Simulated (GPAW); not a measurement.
## Run report: InNH₂Cl, calculation of the molecule and its ions

- system: InNH₂Cl, multiplicity 2, SMILES [NH2][In][Cl]
- method: HCTH407/plane waves, UKS, scalar-relativistic datasets (GPAW 26.7.0)

The geometry comes from this level: PBE0-D4/def2-TZVP.

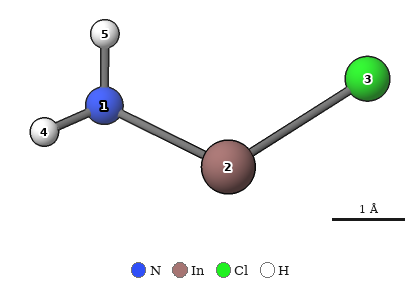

**Figure 1.** The input geometry (ball-and-stick view, seen at a tilt; atoms are numbered from 1 in the order of the input). Sticks mark near contacts.

## Input (run.py)
```python
from ase.io.zmatrix import parse_zmatrix
from gpaw import GPAW, PW, setup_paths
from gpaw.atom.configurations import parameters
from gpaw.atom.generator import Generator

# Structure
atoms = parse_zmatrix("""
N
In 1 2.072358
Cl 2 2.369007 1 113.1207
H 1 1.014642 2 113.009 3 -164.07964
H 1 1.017033 4 107.38364 2 -121.86895
""")
atoms.center(vacuum=4.5)

# No datasets are shipped for this functional: make them
for symbol in ["Cl", "H", "In", "N"]:
    Generator(symbol, xcname="HCTH407", scalarrel=True, nofiles=True, txt=None).run(**parameters[symbol])
setup_paths.insert(0, ".")

energies = {}
for name, charge, unpaired in [("neutral", 0, 1), ("oxidised", 1, 0)]:
    atoms.set_initial_magnetic_moments([unpaired / len(atoms)] * len(atoms))
    calc = GPAW(mode=PW(520),
                xc="HCTH407",
                charge=charge,
                occupations={"name": "fermi-dirac", "width": 0.01, "fixmagmom": unpaired > 0},
                maxiter=120,
                symmetry="off",
                txt=f'{name}.txt')
    atoms.calc = calc
    energies[name] = atoms.get_potential_energy()
    print(f'{name:10} {energies[name]:12.5f} eV')

ip = energies["oxidised"] - energies["neutral"]
print(f"Vertical IP             {ip:.3f} eV")
```

Launched with:
```bash
python3 -u run.py | tee run.out
```

## The program's output
```
neutral       -19.38418 eV
oxidised      -10.93373 eV
Vertical IP             8.450 eV
```

## Summary

```tsv
quantity	value
outcome	converged
ionisation energy	8.45 eV
hardware	1 thread of Arm Neoverse V1, 24 GiB of memory available, shared host
wall time	67 s
peak memory	0.93 GiB
```

Further notes kept with the run: datasets made with stock radii, not tested.
